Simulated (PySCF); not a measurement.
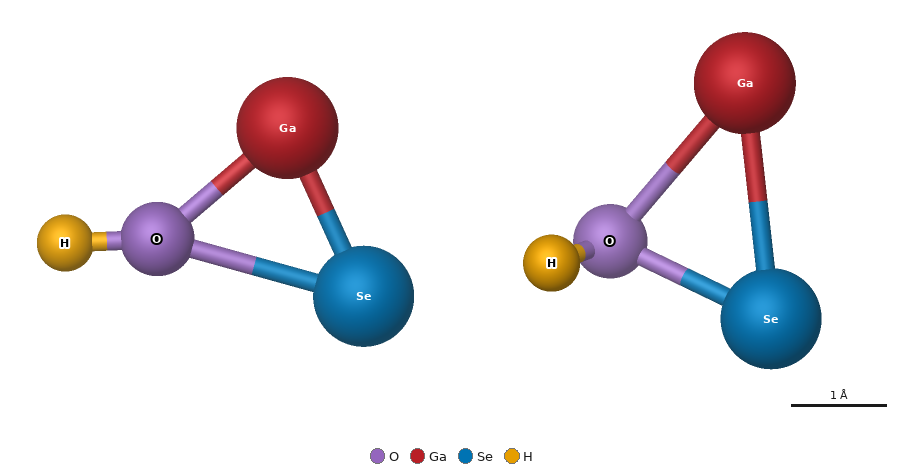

Two geometries of GaHSeO, drawn at one scale. One is the start of a relaxation, the other its converged end. The picture is a ball-and-stick view, seen face on.

Computed with PySCF 2.14.0, RKS PBE-D4/def2-SVP, density fitting. 

> Which geometry has the lower energy?

The right one is the relaxed one. It is one of the separated reactants of a reaction. The largest moves after the best rigid fit, 0.52 Å, are those of Se and H atoms. By element the largest moves are Se 0.52 Å, H 0.52 Å, Ga 0.48 Å, O 0.45 Å. Near-neighbour distances that change, for instance: Ga–Se 1.945 → 2.496 Å, Ga–O 1.802 → 2.270 Å, O–Se 2.254 → 1.953 Å, H–O 0.970 → 0.980 Å. Among the angles between lasting bonds that change: Se–O–H 162.0° → 104.2°, Ga–O–H 142.0° → 111.4°, O–Ga–Se 73.8° → 48.1°. After 21 geometry steps the energy has fallen by 113.0 kcal/mol.

Time and hardware: the PySCF run behind this (4 atoms in its input) needed 2.2 min on 2 threads of Intel Xeon at 2.6 GHz. The host was shared, so the time is rough.
